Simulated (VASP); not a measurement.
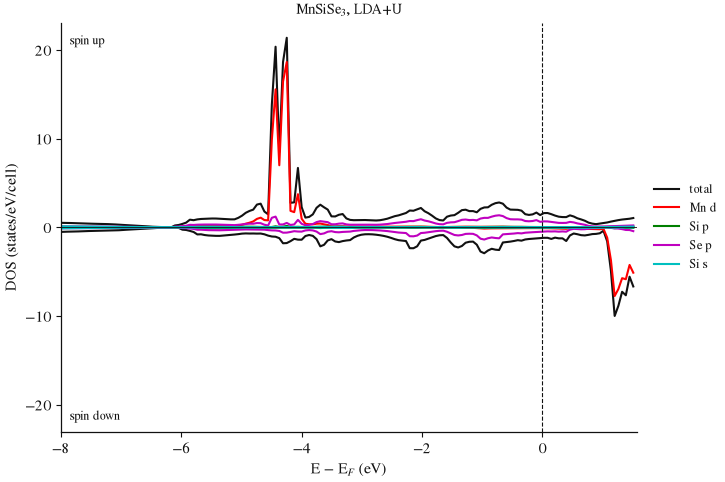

Density of states. Energies are counted from the Fermi level. The partial curves are projected inside the PAW spheres; the rest of the total lies in parts that aren't drawn and between the spheres. Spin-down states are drawn negative.

Structure: cubic perovskite-type MnSiSe3, space group Pm-3m, 5 atoms in the cell; cubic a = 4.834 Å.

VASP 6.6.1; LDA, Mn d U = 2 eV, VASP PAW LDA potentials, release 64 (Mn_pv, Si, Se), collinear spin, ferromagnetic start, no spin-orbit coupling, 5×5×5 k mesh in the self-consistent step, 520 eV cutoff, Fermi-Dirac smearing of 0.05 eV.

Question: What is the density of states at the Fermi level?

Answer: It is a metal. The density of states at the Fermi level is about 2.7 per eV and cell (mean within 0.25 eV), or 0.55 per atom.

Question: How spin-polarised are the states at the Fermi level?

Answer: At the Fermi level spin up gives about 1.5 and spin down about 1.2 states per eV, a polarisation (up − down)/(up + down) of about 0.1.

Question: Is the cell magnetic? Give the net moment.

Answer: The two spin channels differ: the cell has a net moment of 5.3 μB, with spin up in the majority.

Question: What carries the states at the Fermi level?

Answer: By projected weight, the states within 0.3 eV of the Fermi level are Se p (74 %).

The density of states was taken on a 8×8×8 mesh with the tetrahedron method. The run ends ferromagnetic, with 5.28 μB a cell. Spin-orbit coupling is left out, which matters for Se. The magnetic state is the one that this start led to; another may lie lower. The cell was built by a generator and needn't be a form met in nature.

Timing: the VASP run behind this (5 atoms in its input) took 2.2 min on one MPI rank of Intel Xeon Platinum 8259CL (Skylake/Cascade Lake). Command: `mpirun -np 1 vasp_std > vasp.out`. The host was shared with other jobs, which can slow a run.
